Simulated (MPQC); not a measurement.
**SiCl4 (silicon tetrachloride) at MP2/cc-pVDZ**

Aim: the energy change on altering one bond length of SiCl4 (silicon tetrachloride) at MP2/cc-pVDZ, from 2 runs. 

The results are computed with MPQC 2.3.1.

9 further runs of the same task are left out: 5 that didn't finish, 4 set aside as unsound or not needed.

## Step 1: Starting point

The species is SiCl4 (5 atoms), meant as a singlet with charge 0. As SMILES, `Cl[Si](Cl)(Cl)Cl`. The shape is that of a PBE0-D4/def2-TZVP optimisation.

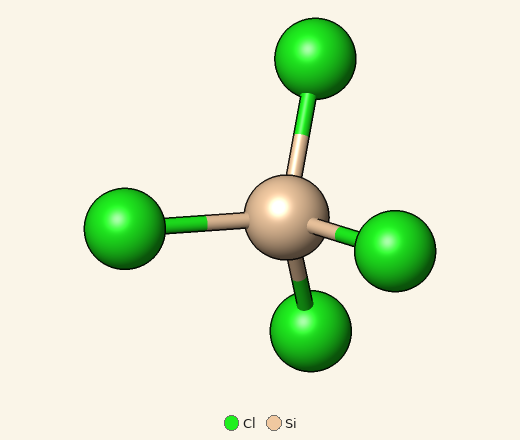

The structure, seen from a chosen angle (chlorine green, silicon light orange).

## Step 2: The energy at MP2/cc-pVDZ

File mol.in:

```
% Cl4Si
molecule<Molecule>: (
    symmetry = c1
    unit = angstrom
    { atoms geometry } = {
        Cl [ -0.962600    -0.087600     1.762300 ]
        Si [ 0.010000    -0.014700    -0.008300 ]
        Cl [ 1.655400    -1.185900     0.078100 ]
        Cl [ -1.212100    -0.676900    -1.476100 ]
        Cl [ 0.559300     1.891400    -0.397500 ]
    }
)
basis<GaussianBasisSet>: (
    name = "cc-pVDZ"
    molecule = $:molecule
    basisdir = "."
    puream = yes
)
mpqc: (
    checkpoint = no
    savestate = no
    restart = no
    do_energy = yes
    do_gradient = no
    optimize = no
    mole<MBPT2>: (
        molecule = $:molecule
        basis = $:basis
        memory = 1000000000
        method = mp
        nfzc = 25
        reference<CLHF>: (
            molecule = $:molecule
            basis = $:basis
            total_charge = 0
            memory = 1000000000
            print_evals = yes
            maxiter = 120
            value_accuracy = 1e-08
            guess_wavefunction<CLHF>: (
                molecule = $:molecule
                total_charge = 0
                memory = 1000000000
                value_accuracy = 1e-3
                basis<GaussianBasisSet>: (
                    name = "STO-3G"
                    molecule = $:molecule
                )
            )
        )
    )
)
```

The basis set cc-pVDZ is read from a file made from the Basis Set Exchange's data (not shown).

The run is started by

```sh
$ mpqc mol.in > mol.out
```

Output:

```text
MPQC: Massively Parallel Quantum Chemistry
[...]
      CLSCF::init: total charge = 0
[...]
      nbasis = 45
[...]
      iter     1 energy = -2103.2574482721 delta = 4.17889e-01
[...]
  LUMO is    42   A =   0.131677
  total scf energy = -2127.1496149790
[...]
  MP2 correlation energy [au]:         -0.621897136063
  MP2 energy [au]:                   -2127.771512115105
Value of the MolecularEnergy: -2127.7715121151
[...]
        symmetry = c1
[...]
```

It took 2 min on 1 thread of Arm Neoverse V2, shared host; peak memory 0.52 GiB.

## Step 3: The distorted shape, same level

File job.in:

```
% emacs should use -*- KeyVal -*- mode
molecule<Molecule>: (
  symmetry = c1
  unit = angstrom
  { atoms geometry } = {
    Cl [ -1.621766 -2.374939 2.229344 ]
    Si [ -0.649166 -2.302039 0.458744 ]
    Cl [ 0.996234 -3.473239 0.545144 ]
    Cl [ -1.871266 -2.964239 -1.009056 ]
    Cl [ 0.559300 1.891400 -0.397500 ]
  }
)
basis<GaussianBasisSet>: (
  name = "cc-pVDZ"
  molecule = $:molecule
  basisdir = "."
  puream = yes
)
mpqc: (
  checkpoint = no
  savestate = no
  restart = no
  do_energy = yes
  do_gradient = no
  optimize = no
  mole<MBPT2>: (
    molecule = $:molecule
    basis = $:basis
    memory = 1000000000
    method = mp
    nfzc = 25
    reference<CLHF>: (
      molecule = $:molecule
      basis = $:basis
      total_charge = 0
      memory = 1000000000
      print_evals = yes
      maxiter = 120
      value_accuracy = 1e-08
      guess_wavefunction<CLHF>: (
        molecule = $:molecule
        total_charge = 0
        memory = 1000000000
        value_accuracy = 1e-3
        basis<GaussianBasisSet>: (
          name = "STO-3G"
          molecule = $:molecule
        )
      )
    )
  )
)
```

The basis set cc-pVDZ is read from a file made from the Basis Set Exchange's data (not shown).

The run is started by

```sh
$ mpqc job.in > job.out
```

Output:

```text
MPQC: Massively Parallel Quantum Chemistry
[...]
      CLSCF::init: total charge = 0
[...]
      nbasis = 45
[...]
      iter     1 energy = -2101.1561341192 delta = 4.20615e-01
[...]
  LUMO is    42   A =  -0.140222
  total scf energy = -2126.9210021142
[...]
  MP2 correlation energy [au]:         -0.655948901959
  MP2 energy [au]:                   -2127.576951016123
Value of the MolecularEnergy: -2127.5769510161
[...]
        symmetry = c1
[...]
```

Wall time 2.7 min (1 thread of Arm Neoverse V2, shared host); peak memory 0.53 GiB.

## Step 4: Summary of results

At MP2/cc-pVDZ, 25 core orbitals frozen:

| quantity | value |
| --- | --- |
| first shape: total energy | -2127.77151 Eh |
| first shape: HOMO energy (Hartree–Fock orbitals) | -12.91 eV |
| first shape: LUMO energy (Hartree–Fock orbitals) | 3.58 eV |
| first shape: HOMO–LUMO gap (Hartree–Fock orbitals) | 16.49 eV |
| first shape: correlation energy (25 core orbitals frozen) | -621.9 mEh |
| distorted shape: total energy | -2127.57695 Eh |
| distorted shape: HOMO energy (Hartree–Fock orbitals) | -8.36 eV |
| distorted shape: LUMO energy (Hartree–Fock orbitals) | -3.82 eV |
| distorted shape: HOMO–LUMO gap (Hartree–Fock orbitals) | 4.55 eV |
| distorted shape: correlation energy (25 core orbitals frozen) | -655.9 mEh |
| energy change with the Si2–Cl5 bond stretched from 2.021 to 4.447 Å | 5.294 eV |

What this shows: One bond (distorted shape) is far stretched, which a spin-restricted single reference describes badly; perturbation theory on it can break down and give far too much correlation. With the Si2–Cl5 bond stretched from 2.021 to 4.447 Å the energy rises by 5.29 eV (511 kJ/mol). The first shape isn't relaxed at this level, so the change isn't measured from a minimum. A restricted reference can't describe the breaking bond well at this length.
